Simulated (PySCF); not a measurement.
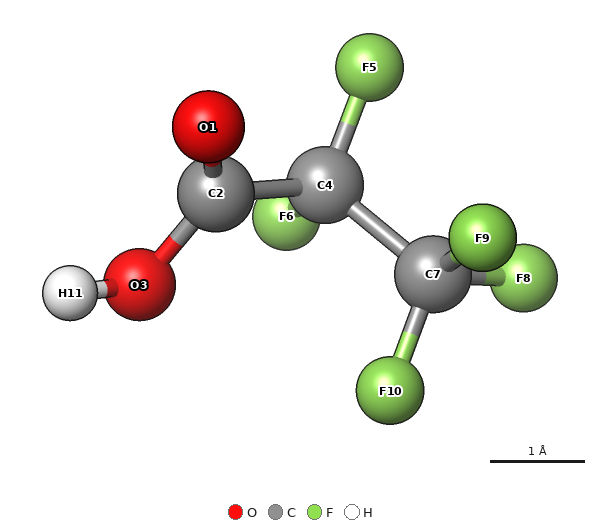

Fig. 1: The structure (ball-and-stick view, seen at a tilt; atoms are numbered from 1 in the order of the input).

# C$_{3}$HF$_{5}$O$_{2}$: spin–spin coupling calculation

- system: C$_{3}$HF$_{5}$O$_{2}$ (pentafluoropropionic acid), SMILES O=C(O)C(F)(F)C(F)(F)F
- method: B97-D/def2-SVPD indirect spin-spin coupling, non-relativistic, gas phase (PySCF 2.14.0)

The geometry comes from this level: GFN2-xTB. Figures and captions count atoms from 1; the log counts them from 0 in places.

Input
```
{"job": {"kind": "j", "xc": "B97-D", "basis": "def2-SVPD"}, "charge": 0, "multiplicity": 1}
O      1.803126    -0.789371     0.856333
C      1.185328    -0.304651    -0.036611
O      1.619124     0.555972    -0.931179
C     -0.326290    -0.599532    -0.279636
F     -0.642573    -1.830624     0.161396
F     -0.631868    -0.554284    -1.591150
C     -1.198647     0.443654     0.475021
F     -2.489083     0.299564     0.207369
F     -1.031404     0.328719     1.789802
F     -0.842977     1.683446     0.131740
H      2.560688     0.769777    -0.809049
```

The first line tells a small driver script what to run in PySCF; the rest is the geometry in Å.

Hardware: 1 CPU thread, shared host.

Run as:
```bash
OMP_NUM_THREADS=1 python <driver script> task.json out
```

Log
```
coarse grid: 11480 points
cycle   1  E = -763.1324268005  dE =  1.916e+00  |g| = 1.521e+00  |ddm| = 4.365e+00
cycle   2  E = -761.0696469229  dE =  2.063e+00  |g| = 3.688e+00  |ddm| = 5.637e+00
cycle   3  E = -763.4520646545  dE = -2.382e+00  |g| = 6.569e-01  |ddm| = 4.904e+00
cycle   4  E = -763.5192793928  dE = -6.721e-02  |g| = 3.214e-01  |ddm| = 9.261e-01
cycle   5  E = -763.5383632482  dE = -1.908e-02  |g| = 6.750e-02  |ddm| = 3.525e-01
cycle   6  E = -763.5393065300  dE = -9.433e-04  |g| = 1.957e-02  |ddm| = 1.009e-01
cycle   7  E = -763.5393726694  dE = -6.614e-05  |g| = 7.233e-03  |ddm| = 2.374e-02
cycle   8  E = -763.5393812675  dE = -8.598e-06  |g| = 1.593e-03  |ddm| = 7.474e-03
final grid: 119432 points
cycle   9  E = -763.6414685262  dE =  6.206e-05  |g| = 3.969e-02  |ddm| = 1.775e-01
cycle  10  E = -763.6408486297  dE =  6.199e-04  |g| = 7.366e-02  |ddm| = 8.522e-02
cycle  11  E = -763.6417108825  dE = -8.623e-04  |g| = 4.569e-03  |ddm| = 5.879e-02
cycle  12  E = -763.6417144104  dE = -3.528e-06  |g| = 1.768e-03  |ddm| = 5.863e-03
cycle  13  E = -763.6417150146  dE = -6.042e-07  |g| = 3.528e-04  |ddm| = 1.816e-03
cycle  14  E = -763.6417150333  dE = -1.865e-08  |g| = 1.556e-04  |ddm| = 4.223e-04
cycle  15  E = -763.6417150376  dE = -4.336e-09  |g| = 2.740e-05  |ddm| = 1.977e-04
cycle  16  E = -763.6417150378  dE = -1.494e-10  |g| = 8.183e-06  |ddm| = 4.319e-05
```

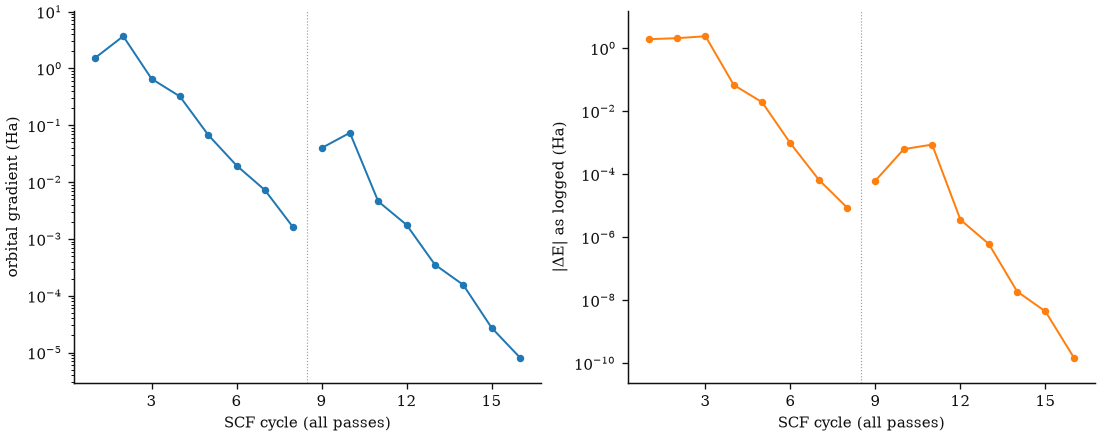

Fig. 2: Convergence of the self-consistent field: orbital gradient and size of the energy change against the SCF cycle. The dotted line marks the change from a coarse to the final integration grid. The first 8 cycles use a coarse grid, the final grid takes over at cycle 9, and the field converges after 16 cycles in all.

```
converged SCF energy = -763.6417150378

Indirect spin-spin couplings (Hz)
  i      j    bonds     total        FC       PSO       DSO        SD
  0 O    4 F    3     -3.044    -5.868     3.068    -0.054    -0.190
  0 O    5 F    3     -2.350    -2.992     0.922     0.199    -0.478
  0 O    7 F    4     -1.110    -1.724     0.163     0.181     0.270
  0 O    8 F    4     -2.631    -3.699     1.231    -0.081    -0.082
  0 O    9 F    4     -0.206     0.025    -0.331     0.081     0.019
  0 O   10 H    3      1.448    -0.791     2.193     0.046         -
  1 C    4 F    2     63.286    64.402    -2.265     0.356     0.794
  1 C    5 F    2     50.100    51.071    -2.311     0.349     0.990
  1 C    7 F    3      8.640     9.121     0.065    -0.200    -0.346
  1 C    8 F    3     -3.397    -3.648    -0.202     0.309     0.144
  1 C    9 F    3     -3.685    -3.774    -0.354     0.375     0.067
  1 C   10 H    2     -6.964    -5.512    -1.031    -0.421         -
  2 O    4 F    3     -6.559    -7.035     0.466     0.163    -0.152
  2 O    5 F    3    -10.315   -11.703     1.538    -0.144    -0.006
  2 O    7 F    4     -4.435    -4.572     0.046     0.139    -0.048
  2 O    8 F    4      0.957     1.216    -0.200     0.081    -0.140
  2 O    9 F    4    -14.318   -14.971     0.813    -0.157    -0.003
  2 O   10 H    1    -97.216   -88.501    -8.225    -0.490         -
  3 C    4 F    1   -427.285  -417.182   -18.827     1.538     7.185
  3 C    5 F    1   -454.893  -447.656   -16.526     1.548     7.741
  3 C    7 F    2     56.284    53.610     0.369     0.354     1.951
  3 C    8 F    2     83.428    84.128    -1.560     0.425     0.436
  3 C    9 F    2     99.733   100.214    -1.379     0.438     0.460
  3 C   10 H    3     11.594    11.734     0.369    -0.509         -
  4 F    5 F    2    473.348   326.061    81.451     0.177    65.660
  4 F    6 C    2     66.686    67.493    -2.112     0.488     0.817
  4 F    7 F    3    -22.831   -10.427   -12.213     0.337    -0.527
  4 F    8 F    3    -13.543    -0.572   -13.200     0.588    -0.360
  4 F    9 F    3     34.084     9.969     7.982    -1.394    17.528
  4 F   10 H    4      4.737     5.593     0.951    -1.892     0.085
  5 F    6 C    2     64.961    65.994    -2.292     0.493     0.766
  5 F    7 F    3    -13.500    -0.460   -14.710     0.580     1.090
  5 F    8 F    3     27.465     5.431     6.911    -1.403    16.525
  5 F    9 F    3    -13.739    -4.209    -7.555     0.385    -2.360
  5 F   10 H    4      0.168     0.605     1.537    -1.991     0.018
  6 C    7 F    1   -475.202  -447.246   -33.682     1.668     4.059
  6 C    8 F    1   -460.399  -435.223   -31.652     1.677     4.800
  6 C    9 F    1   -455.240  -431.890   -30.187     1.685     5.152
  6 C   10 H    4     -0.298    -0.222     0.231    -0.307         -
  7 F    8 F    2    296.355   289.281   -30.700     0.019    37.755
  7 F    9 F    2    302.579   293.981   -29.757     0.057    38.298
  8 F    9 F    2    321.500   300.237   -18.742     0.113    39.892
  8 F   10 H    5     -0.638    -0.264     0.843    -1.139    -0.078
```

Results in brief

| quantity | value |
| --- | --- |
| outcome | converged |
| total energy | −763.641715 hartree |
| HOMO | −7.65 eV |
| LUMO | −2.43 eV |
| dipole moment | 2.50 D |
| wall time | 56 s |
| peak memory | 0.69 GiB |

Notes

Settings chosen away from the usual ones: B97-D/def2-SVPD.

Hardware: one thread of Arm Neoverse V1. The machine was shared with other jobs.
